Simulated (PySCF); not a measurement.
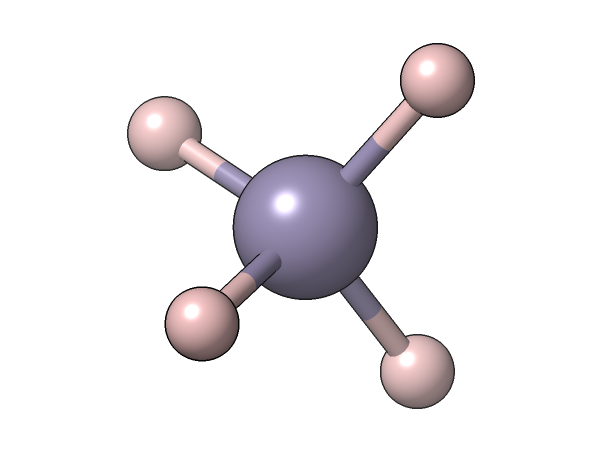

The picture comes from a calculation with PySCF.

Every bond is drawn as one stick, whatever its order. Colours: tin purple, hydrogen pink.

What is the molecular formula?

Answer. SnH4, 5 atoms: 1 tin and 4 hydrogen.

How many bonds of each kind are drawn?

Answer. 4 Sn–H. Sticks follow a distance rule.

How many sets of symmetry-equivalent atoms are there?

Answer. 2: 1 Sn, 4 H.

The PBE0-D4/def2-TZVP relaxation behind this (5 atoms in its input) took 22 s of wall time on 4 threads of Intel Xeon at 2.5 GHz. The host was shared with other jobs.
